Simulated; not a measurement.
**Geometry relaxation, with input and output: Th$_{2}$N$_{3}$ (part 1 of 2)**

The run: geometry relaxation of Th$_{2}$N$_{3}$ (P-3m1, 5 atoms in the cell). Method and program: DFT PBE, scalar-relativistic, plane waves, PAW, no spin polarisation.

Figures and captions count atoms from 1; the log counts them from 0 in places.

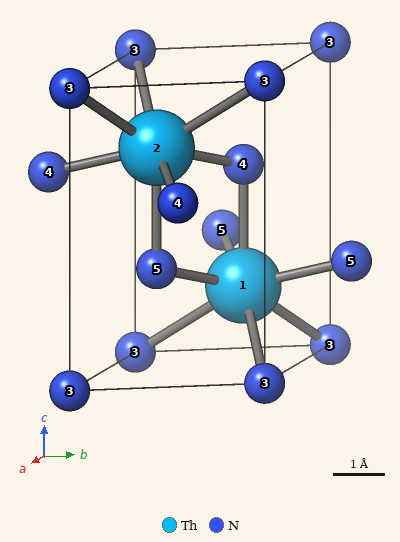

Fig. 1: The input geometry (ball-and-stick view of the cell of the calculation, seen slightly off an axis; bonded neighbours outside the cell are drawn too; atoms are numbered from 1 in the order of the input).

**Input**
```yaml
crystal:
  lattice:
    - [3.9132000513, -1.0e-10, 0.0]
    - [-1.9566000255, 3.3889306546, 0.0]
    - [0.0, 0.0, 6.0973579264]
  atoms:
    - { symbol: Th, position: [0.3333333333, 0.6666666667, 0.2467] }
    - { symbol: Th, position: [0.6666666667, 0.3333333333, 0.7533] }
    - { symbol: "N", position: [0.0, 0.0, 0.0] }
    - { symbol: "N", position: [0.3333333333, 0.6666666667, 0.647] }
    - { symbol: "N", position: [0.6666666667, 0.3333333333, 0.353] }
basis:
  ecutwfc: 420
  ecutrho_ratio: 4
kpoints:
  mp_grid: { grid: [8, 8, 4] }
hamiltonian:
  xc: pbe
scf:
  occupations: { method: gaussian, width: 0.05 }
output:
  forces: true
  stress: true
  eigenvalues: true
relax:
  f_tol: 0.015
  max_steps: 40
  cell: { stress_tol: 0.15, fix: [volume] }
```

Machine: 8 threads of Arm Neoverse V1, 24 GiB of memory available, shared host.

Run as:
```bash
dft run input.yaml --threads 8 --pin off --max-ram 12288MiB --backend cpu --events-out ev --progress --plain --runs-dir out
```

**Output**
```
Engine: dft, aarch64-unknown-linux-gnu
Pseudopotentials: kind: paw
Pseudopotential: Th, paw, valence charge 12, recommended cutoff 420 eV (normal), Th.paw
Pseudopotential: N, paw, valence charge 5, recommended cutoff 420 eV (normal), N.paw
Functional definition: PBE
  parameter kappa = 0.804
  parameter beta = 0.06672455060314922
  exchange = pbe_x(kappa = kappa, mu = beta*pi^2/3)
  correlation = pbe_c(beta = beta)
Crystal: 5 atoms, lattice volume = 80.861 Å³
Basis set: ecut = 420 eV, 1593 PW (Γ), exchange–correlation on 54×54×90 points (8 copies of the dense FFT grid, shifted against one another)
Bands: 25, of which v1, the nominal top of the filled ones, is band 20 counted from 1 (19 counted from 0)
Symmetry: 12 space group operations
Space group: P-3m1 (ITA 164), of the structure as read, at distance tolerance 4.3e-5 Å
k-points: 35 of 256
Non-local potential: Th, projectors of the file, l = 0: 3, l = 1: 2, l = 2: 2, l = 3: 3
Non-local potential: N, projectors of the file, l = 0: 2, l = 1: 2, l = 2: 1
PAW form: soft (Blöchl's): semilocal exchange-correlation on the pseudo side does not see the compensation charge
PAW one-centre angular grid: Th, 590 points (default); XC on 64 Gauss nodes
PAW one-centre angular grid: N, 110 points (default); XC on 64 Gauss nodes
Initial density: superposition of atomic densities (neutral atoms: chi_scale 0, normalization atom), corrected by the library's trained network
Initial wavefunctions: pseudopotential atomic-orbital guess
Functional: x = pbe(κ = 0.804, μ = 0.2195149727645171), c = pbe(β = 0.06672455060314922)
SCF iter   1: F=—  HF=-27626.012207 eV  |F-HF|=—  |Δ(HF+E_count)|=         —  Δρ=8.75e-3  dr2=4.54e-2  ethr=1.77e-3  ⟨swp⟩=5.2  Hψ=4002  notcnv=0
preconditioner: auto → Kerker (q_TF=auto, 2.416 Å⁻¹)  [metal: Δε(μ)=0.039 eV  Ē_g=11.555 eV  σ=0.050 eV  W_gap=0.38  n_scr=22 (ndim 8)  ℏωp=24.4 eV  f_vac=0.003  D(μ)=4.07/eV (n_scr^D=34)]
SCF iter   2: F=—  HF=-27626.006410 eV  |F-HF|=—  |Δ(HF+E_count)|=   5.80e-3  Δρ=4.07e-3  dr2=8.42e-3  ethr=1.16e-4  ⟨swp⟩=2.8  Hψ=1662  notcnv=0  defer=38
SCF iter   3: F=—  HF=-27626.006118 eV  |F-HF|=—  |Δ(HF+E_count)|=   2.92e-4  Δρ=1.03e-3  dr2=1.22e-3  ethr=2.16e-5  ⟨swp⟩=2.7  Hψ=1420  notcnv=0  defer=38
SCF iter   4: F=—  HF=-27626.006085 eV  |F-HF|=—  |Δ(HF+E_count)|=   3.29e-5  Δρ=3.39e-4  dr2=1.63e-4  ethr=3.13e-6  ⟨swp⟩=2.2  Hψ=1209  notcnv=0  defer=38
SCF iter   5: F=—  HF=-27626.006079 eV  |F-HF|=—  |Δ(HF+E_count)|=   6.56e-6  Δρ=9.62e-5  dr2=2.55e-5  ethr=4.19e-7  ⟨swp⟩=2.4  Hψ=1398  notcnv=0  defer=38
SCF iter   6: F=—  HF=-27626.006084 eV  |F-HF|=—  |Δ(HF+E_count)|=   5.37e-6  Δρ=3.95e-5  dr2=2.11e-6  ethr=6.54e-8  ⟨swp⟩=2.9  Hψ=1535  notcnv=0  defer=38
SCF iter   7: F=-27626.006085 eV  HF=-27626.006085 eV  |F-HF|=4.49e-8  |Δ(HF+E_count)|=   8.28e-7  Δρ=8.91e-6  dr2=9.33e-8  ethr=2.56e-10  ⟨swp⟩=10.5  Hψ=4983  notcnv=0
SCF 1 converged in 7 iterations: F = -27626.006085 eV  dr2 = 9.33e-8
  greatest PAW one-centre occupation: 0.979 electrons in one spin orbital (limit 2), on the Th atom at site 1 (counted from 0), in its partial waves of l = 0
relax step   1: F+E_penalty+E_count = -27626.00608489 eV  Δ(F+E_penalty+E_count) = +0.000e0 eV  max|allowed force component| = 2.061e-1 eV/Å  Δτ_max = 0.0000 Å  P = +0.969 GPa  Ω = 80.861 Å³  fix = [volume]  reactions: volume +0.969 GPa  (7 SCF iters, dr2 threshold 1.00e-7 eV, accepted)
Basis set: ecut = 420 eV, 1581 PW (Γ), exchange–correlation on 54×54×90 points (8 copies of the dense FFT grid, shifted against one another)
Initial density: handed on by an earlier stage of this run
Initial wavefunctions: those handed on with the density
iter 1 solved again at ethr=1.84e-4 eV; its pass at ethr=3.10e-3 eV (dr2=7.18e-2 eV) is discarded
SCF iter   1: F=—  HF=-27626.005778 eV  |F-HF|=—  |Δ(HF+E_count)|=         —  Δρ=6.57e-3  dr2=7.18e-2  ethr=1.84e-4  ⟨swp⟩=1.3  Hψ=6314  notcnv=0
preconditioner: auto → Kerker (q_TF=auto, 2.416 Å⁻¹)  [metal: Δε(μ)=0.031 eV  Ē_g=11.636 eV  σ=0.050 eV  W_gap=0.33  n_scr=22 (ndim 8)  ℏωp=24.4 eV  f_vac=0.000  D(μ)=4.41/eV (n_scr^D=36)]
SCF iter   2: F=—  HF=-27625.999094 eV  |F-HF|=—  |Δ(HF+E_count)|=   6.68e-3  Δρ=3.31e-3  dr2=2.23e-2  ethr=1.84e-4  ⟨swp⟩=1.3  Hψ=886  notcnv=0
SCF iter   3: F=—  HF=-27625.996061 eV  |F-HF|=—  |Δ(HF+E_count)|=   3.03e-3  Δρ=9.96e-4  dr2=1.97e-3  ethr=5.71e-5  ⟨swp⟩=2.9  Hψ=1455  notcnv=0
SCF iter   4: F=—  HF=-27625.995730 eV  |F-HF|=—  |Δ(HF+E_count)|=   3.31e-4  Δρ=3.49e-4  dr2=2.27e-4  ethr=5.04e-6  ⟨swp⟩=2.0  Hψ=1174  notcnv=0
SCF iter   5: F=—  HF=-27625.995686 eV  |F-HF|=—  |Δ(HF+E_count)|=   4.35e-5  Δρ=1.45e-4  dr2=2.35e-5  ethr=5.82e-7  ⟨swp⟩=2.6  Hψ=1346  notcnv=0
SCF iter   6: F=—  HF=-27625.995688 eV  |F-HF|=—  |Δ(HF+E_count)|=   1.78e-6  Δρ=3.46e-5  dr2=1.99e-6  ethr=6.01e-8  ⟨swp⟩=2.7  Hψ=1501  notcnv=0
SCF iter   7: F=-27625.995689 eV  HF=-27625.995689 eV  |F-HF|=7.68e-8  |Δ(HF+E_count)|=   5.64e-7  Δρ=1.12e-5  dr2=2.05e-7  ethr=1.28e-9  ⟨swp⟩=9.0  Hψ=4334  notcnv=0
SCF 2 converged in 7 iterations: F = -27625.995689 eV  dr2 = 2.05e-7
relax step   2: F+E_penalty+E_count = -27625.99568865 eV  Δ(F+E_penalty+E_count) = +1.040e-2 eV  max|allowed force component| = 3.999e-1 eV/Å  Δτ_max = 0.0635 Å  P = +2.436 GPa  Ω = 80.861 Å³  energy of the carried Pulay correction = -2.990e-17 eV  fix = [volume]  (7 SCF iters, dr2 threshold 5.00e-7 eV, rejected (line search))
iter 1 solved again at ethr=9.42e-5 eV; its pass at ethr=3.10e-3 eV (dr2=3.68e-2 eV) is discarded
SCF iter   1: F=—  HF=-27626.019210 eV  |F-HF|=—  |Δ(HF+E_count)|=         —  Δρ=4.67e-3  dr2=3.66e-2  ethr=9.42e-5  ⟨swp⟩=1.2  Hψ=6255  notcnv=0
preconditioner: auto → Kerker (q_TF=auto, 2.416 Å⁻¹)  [metal: Δε(μ)=0.045 eV  Ē_g=11.584 eV  σ=0.050 eV  W_gap=0.47  n_scr=22 (ndim 8)  ℏωp=24.4 eV  f_vac=0.000  D(μ)=4.57/eV (n_scr^D=36)]
SCF iter   2: F=—  HF=-27626.015845 eV  |F-HF|=—  |Δ(HF+E_count)|=   3.37e-3  Δρ=2.20e-3  dr2=1.02e-2  ethr=9.39e-5  ⟨swp⟩=1.0  Hψ=875  notcnv=0
SCF iter   3: F=—  HF=-27626.014425 eV  |F-HF|=—  |Δ(HF+E_count)|=   1.42e-3  Δρ=6.40e-4  dr2=9.23e-4  ethr=2.62e-5  ⟨swp⟩=2.4  Hψ=1296  notcnv=0
SCF iter   4: F=—  HF=-27626.014267 eV  |F-HF|=—  |Δ(HF+E_count)|=   1.58e-4  Δρ=2.46e-4  dr2=1.06e-4  ethr=2.37e-6  ⟨swp⟩=2.0  Hψ=1175  notcnv=0
SCF iter   5: F=—  HF=-27626.014251 eV  |F-HF|=—  |Δ(HF+E_count)|=   1.55e-5  Δρ=1.00e-4  dr2=9.90e-6  ethr=2.73e-7  ⟨swp⟩=2.3  Hψ=1263  notcnv=0
SCF iter   6: F=—  HF=-27626.014272 eV  |F-HF|=—  |Δ(HF+E_count)|=   2.12e-5  Δρ=2.25e-5  dr2=8.03e-7  ethr=2.54e-8  ⟨swp⟩=2.9  Hψ=1571  notcnv=0
SCF iter   7: F=—  HF=-27626.014273 eV  |F-HF|=—  |Δ(HF+E_count)|=   6.08e-7  Δρ=7.12e-6  dr2=8.08e-8  ethr=2.06e-9  ⟨swp⟩=2.9  Hψ=1560  notcnv=0
SCF iter   8: F=—  HF=-27626.014273 eV  |F-HF|=—  |Δ(HF+E_count)|=   5.18e-8  Δρ=2.13e-6  dr2=5.44e-9  ethr=2.07e-10  ⟨swp⟩=2.6  Hψ=1554  notcnv=0
SCF iter   9: F=-27626.014273 eV  HF=-27626.014273 eV  |F-HF|=1.56e-10  |Δ(HF+E_count)|=   4.95e-9  Δρ=5.13e-7  dr2=2.61e-10  ethr=1.15e-12  ⟨swp⟩=5.4  Hψ=4508  notcnv=0
the search or the solves at the SCF's close seem to have found levels that the self-consistency loop had missed (the run counts 1). By its estimate they hold under 1e-12 electrons; where the run keeps them, the occupations were computed again with them
SCF 3 converged in 9 iterations: F = -27626.014273 eV  dr2 = 2.61e-10
relax step   3: F+E_penalty+E_count = -27626.01427305 eV  Δ(F+E_penalty+E_count) = -8.188e-3 eV  max|allowed force component| = 4.327e-2 eV/Å  Δτ_max = 0.0281 Å  P = +1.370 GPa  Ω = 80.861 Å³  energy of the carried Pulay correction = +1.794e-16 eV  fix = [volume]  reactions: volume +1.370 GPa  (9 SCF iters, accepted)
iter 1 solved again at ethr=1.86e-6 eV; its pass at ethr=3.10e-3 eV (dr2=7.26e-4 eV) is discarded
SCF iter   1: F=—  HF=-27626.014580 eV  |F-HF|=—  |Δ(HF+E_count)|=         —  Δρ=5.99e-4  dr2=7.29e-4  ethr=1.86e-6  ⟨swp⟩=1.1  Hψ=5226  notcnv=0
preconditioner: auto → Kerker (q_TF=auto, 2.416 Å⁻¹)  [metal: Δε(μ)=0.027 eV  Ē_g=11.599 eV  σ=0.050 eV  W_gap=0.29  n_scr=22 (ndim 8)  ℏωp=24.4 eV  f_vac=0.000  D(μ)=3.95/eV (n_scr^D=34)]
SCF iter   2: F=—  HF=-27626.014508 eV  |F-HF|=—  |Δ(HF+E_count)|=   7.18e-5  Δρ=2.64e-4  dr2=1.94e-4  ethr=1.86e-6  ⟨swp⟩=1.0  Hψ=875  notcnv=0
SCF iter   3: F=—  HF=-27626.014478 eV  |F-HF|=—  |Δ(HF+E_count)|=   3.02e-5  Δρ=5.47e-5  dr2=1.05e-5  ethr=4.97e-7  ⟨swp⟩=2.4  Hψ=1267  notcnv=0
SCF iter   4: F=—  HF=-27626.014492 eV  |F-HF|=—  |Δ(HF+E_count)|=   1.35e-5  Δρ=3.36e-5  dr2=1.44e-6  ethr=2.68e-8  ⟨swp⟩=2.1  Hψ=1338  notcnv=0
SCF iter   5: F=—  HF=-27626.014491 eV  |F-HF|=—  |Δ(HF+E_count)|=   2.19e-7  Δρ=1.15e-5  dr2=1.87e-7  ethr=3.70e-9  ⟨swp⟩=2.0  Hψ=1200  notcnv=0
SCF iter   6: F=-27626.014491 eV  HF=-27626.014491 eV  |F-HF|=1.43e-9  |Δ(HF+E_count)|=   1.04e-8  Δρ=3.21e-6  dr2=1.47e-8  ethr=4.08e-10  ⟨swp⟩=6.0  Hψ=3670  notcnv=0
SCF 4 converged in 6 iterations: F = -27626.014491 eV  dr2 = 1.47e-8
relax step   4: F+E_penalty+E_count = -27626.01449135 eV  Δ(F+E_penalty+E_count) = -2.183e-4 eV  max|allowed force component| = 1.294e-2 eV/Å  Δτ_max = 0.0022 Å  P = +1.433 GPa  Ω = 80.861 Å³  energy of the carried Pulay correction = +5.979e-17 eV  fix = [volume]  reactions: volume +1.433 GPa  (6 SCF iters, dr2 threshold 1.59e-7 eV, accepted)
iter 1 solved again at ethr=8.04e-8 eV; its pass at ethr=3.10e-3 eV (dr2=3.13e-5 eV) is discarded
SCF iter   1: F=—  HF=-27626.014547 eV  |F-HF|=—  |Δ(HF+E_count)|=         —  Δρ=2.22e-4  dr2=3.94e-5  ethr=8.04e-8  ⟨swp⟩=2.8  Hψ=6055  notcnv=0
preconditioner: auto → Kerker (q_TF=auto, 2.416 Å⁻¹)  [metal: Δε(μ)=0.030 eV  Ē_g=11.597 eV  σ=0.050 eV  W_gap=0.31  n_scr=22 (ndim 8)  ℏωp=24.4 eV  f_vac=0.000  D(μ)=3.99/eV (n_scr^D=34)]
SCF iter   2: F=—  HF=-27626.014553 eV  |F-HF|=—  |Δ(HF+E_count)|=   6.65e-6  Δρ=1.16e-4  dr2=1.15e-5  ethr=8.04e-8  ⟨swp⟩=2.5  Hψ=1264  notcnv=0
SCF iter   3: F=—  HF=-27626.014550 eV  |F-HF|=—  |Δ(HF+E_count)|=   3.09e-6  Δρ=2.57e-5  dr2=5.56e-7  ethr=2.96e-8  ⟨swp⟩=2.0  Hψ=1260  notcnv=0
SCF iter   4: F=—  HF=-27626.014550 eV  |F-HF|=—  |Δ(HF+E_count)|=   3.50e-8  Δρ=9.54e-6  dr2=7.86e-8  ethr=1.43e-9  ⟨swp⟩=2.0  Hψ=1252  notcnv=0
iter 5 did not close the SCF: its close was put off for the readings that it lacked (scf_convergence_deferred on its scf_iter line)
SCF iter   5: F=-27626.014550 eV  HF=-27626.014550 eV  |F-HF|=3.47e-9  |Δ(HF+E_count)|=   3.82e-9  Δρ=2.29e-6  dr2=9.30e-9  ethr=2.01e-10  ⟨swp⟩=2.0  Hψ=1221  notcnv=0
SCF iter   6: F=-27626.014550 eV  HF=-27626.014550 eV  |F-HF|=3.82e-10  |Δ(HF+E_count)|=  8.15e-10  Δρ=8.14e-7  dr2=1.37e-9  ethr=2.38e-11  ⟨swp⟩=2.3  Hψ=2922  notcnv=0
SCF 5 converged in 6 iterations: F = -27626.014550 eV  dr2 = 1.37e-9
relax step   5: F+E_penalty+E_count = -27626.01455005 eV  Δ(F+E_penalty+E_count) = -5.870e-5 eV  max|allowed force component| = 6.199e-3 eV/Å  Δτ_max = 0.0010 Å  P = +1.384 GPa  Ω = 80.861 Å³  fix = [volume]  reactions: volume +1.384 GPa  (6 SCF iters, dr2 threshold 5.73e-8 eV, accepted)
Initial wavefunctions: pseudopotential atomic-orbital guess (no wavefunctions were taken with the density)
iter 1 solved again at ethr=7.37e-9 eV; its pass at ethr=3.10e-3 eV (dr2=2.87e-6 eV) is discarded
SCF iter   1: F=—  HF=-27626.014577 eV  |F-HF|=—  |Δ(HF+E_count)|=         —  Δρ=2.49e-5  dr2=4.35e-8  ethr=7.37e-9  ⟨swp⟩=4.9  Hψ=7442  notcnv=0
preconditioner: auto → Kerker (q_TF=auto, 2.416 Å⁻¹)  [metal: Δε(μ)=0.030 eV  Ē_g=11.597 eV  σ=0.050 eV  W_gap=0.31  n_scr=22 (ndim 8)  ℏωp=24.4 eV  f_vac=0.000  D(μ)=3.98/eV (n_scr^D=34)]
SCF iter   2: F=—  HF=-27626.014592 eV  |F-HF|=—  |Δ(HF+E_count)|=   1.49e-5  Δρ=1.31e-5  dr2=1.21e-8  ethr=1.12e-10  ⟨swp⟩=2.0  Hψ=1551  notcnv=0
SCF iter   3: F=—  HF=-27626.014592 eV  |F-HF|=—  |Δ(HF+E_count)|=   1.05e-7  Δρ=8.28e-7  dr2=4.85e-10  ethr=3.10e-11  ⟨swp⟩=2.0  Hψ=1491  notcnv=0
iter 4 did not close the SCF: its close was put off for the readings that it lacked (scf_convergence_deferred on its scf_iter line)
SCF iter   4: F=-27626.014592 eV  HF=-27626.014592 eV  |F-HF|=2.18e-11  |Δ(HF+E_count)|=  2.00e-10  Δρ=3.18e-7  dr2=1.47e-10  ethr=1.24e-12  ⟨swp⟩=2.0  Hψ=1185  notcnv=0
iter 5 did not close the SCF: its close was put off for the readings that it lacked (scf_convergence_deferred on its scf_iter line)
SCF iter   5: F=-27626.014592 eV  HF=-27626.014592 eV  |F-HF|=1.82e-11  |Δ(HF+E_count)|=  3.27e-11  Δρ=1.46e-7  dr2=5.42e-11  ethr=1.00e-12  ⟨swp⟩=1.0  Hψ=875  notcnv=0
SCF iter   6: F=-27626.014592 eV  HF=-27626.014592 eV  |F-HF|=7.28e-12  |Δ(HF+E_count)|=  1.09e-11  Δρ=8.33e-8  dr2=3.60e-12  ethr=1.00e-12  ⟨swp⟩=4.1  Hψ=3041  notcnv=0
SCF 6 converged in 6 iterations: F = -27626.014592 eV  dr2 = 3.60e-12
relax step   6: F+E_penalty+E_count = -27626.01459188 eV  Δ(F+E_penalty+E_count) = -4.183e-5 eV  max|allowed force component| = 6.240e-3 eV/Å  Δτ_max = 0.0000 Å  P = +1.385 GPa  Ω = 80.861 Å³  fix = [volume]  reactions: volume +1.385 GPa  stress off target by 4.01e-2 GPa on what of the cell is left free  SCF on the basis re-selected at this cell (its energy is not comparable with the rows above)  (6 SCF iters)
```

Cost: the PBE fixed-volume relaxation behind this (5 atoms in its input) took 5.7 s (wall time) on 8 threads of Arm Neoverse V1. The machine was shared with other jobs. The program was a development build.
